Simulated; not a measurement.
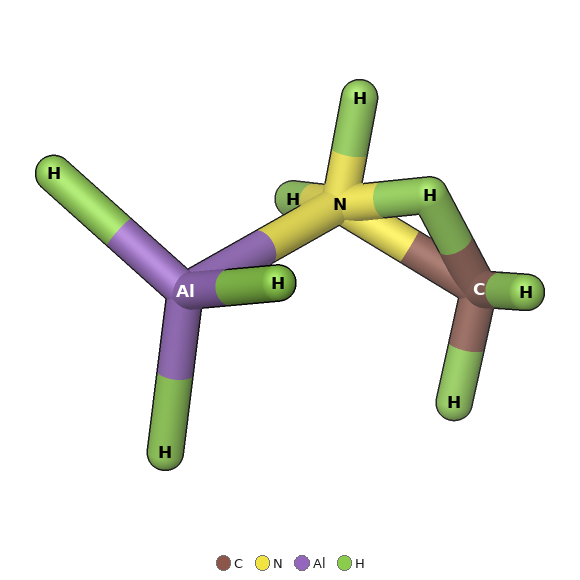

Starting geometry of the run.

Input file:

```yaml
crystal:
  periodic: [false, false, false]
  atoms:
    - {symbol: C, position_ang: [1.245315, 0.109395, -0.615966]}
    - {symbol: N, position_ang: [0.399826, -0.208609, 0.544946]}
    - {symbol: Al, position_ang: [-1.600278, 0.053424, 0.199141]}
    - {symbol: H, position_ang: [0.657411, -0.817266, -0.231963]}
    - {symbol: H, position_ang: [0.947295, -0.527918, -1.447885]}
    - {symbol: H, position_ang: [1.067064, 1.145472, -0.902197]}
    - {symbol: H, position_ang: [0.658454, 0.369518, 1.338973]}
    - {symbol: H, position_ang: [0.545137, -1.171223, 0.834524]}
    - {symbol: H, position_ang: [-2.179223, -0.380672, 1.631456]}
    - {symbol: H, position_ang: [-1.599711, 1.618767, -0.155981]}
    - {symbol: H, position_ang: [-1.791365, -0.973503, -1.019544]}
basis:
  gaussian: {orbitals: def2-SVP}
hamiltonian: {xc: pbe, dispersion: d4}
relax: {f_tol: 0.03, max_steps: 250}
```

Command:

```sh
dft run in.yaml --threads 2 --pin off --events-out ev --progress --plain --max-ram 4352MiB
```

Result (its end):

```
mean field -9242.88475879 eV, -339.6697498332 hartree, gradient 2.0e-5 eV, S^2 0.000000; 1 other end points of the search recorded, 0 dependent functions left out
the calculation of the forces begins
reference -9242.88480028 eV, -339.6697513579 hartree; 17, 17 occupied and 69, 69 virtual orbitals, 987 factors
Total energy: -9243.05258730 eV, -339.6759174173 hartree
Atom 0 at     1.111903    -0.014211    -0.624878 Å, force    -0.004942     0.002358     0.007180 eV/Å
Atom 1 at     0.262958    -0.063230     0.585809 Å, force    -0.004431     0.006630     0.005299 eV/Å
Atom 2 at    -1.783422    -0.136638     0.214531 Å, force    -0.021783     0.002202    -0.007620 eV/Å
Atom 3 at     0.895679    -0.903115    -1.247213 Å, force     0.001831    -0.005617    -0.002553 eV/Å
Atom 4 at     0.842126     0.882979    -1.213566 Å, force    -0.005449     0.003927    -0.001519 eV/Å
Atom 5 at     2.195049     0.014949    -0.388045 Å, force     0.005188    -0.000925    -0.000008 eV/Å
Atom 6 at     0.443488     0.756303     1.185357 Å, force     0.000576    -0.006901    -0.002253 eV/Å
Atom 7 at     0.505789    -0.882671     1.162862 Å, force    -0.000627     0.000729    -0.003048 eV/Å
Atom 8 at    -2.320032    -0.213617     1.739546 Å, force     0.012876    -0.000439    -0.004522 eV/Å
Atom 9 at    -1.962549     1.267886    -0.569564 Å, force     0.010537    -0.005166     0.002955 eV/Å
Atom 10 at    -1.841064    -1.491250    -0.669337 Å, force     0.006224     0.003200     0.006089 eV/Å
Dipole moment:     1.162244     0.042139     0.171957 e Å
```

The run behind this (11 atoms in its input) took 29 s on 2 threads of Arm Neoverse V2. The host was shared, so the time is rough. The program was a development build.
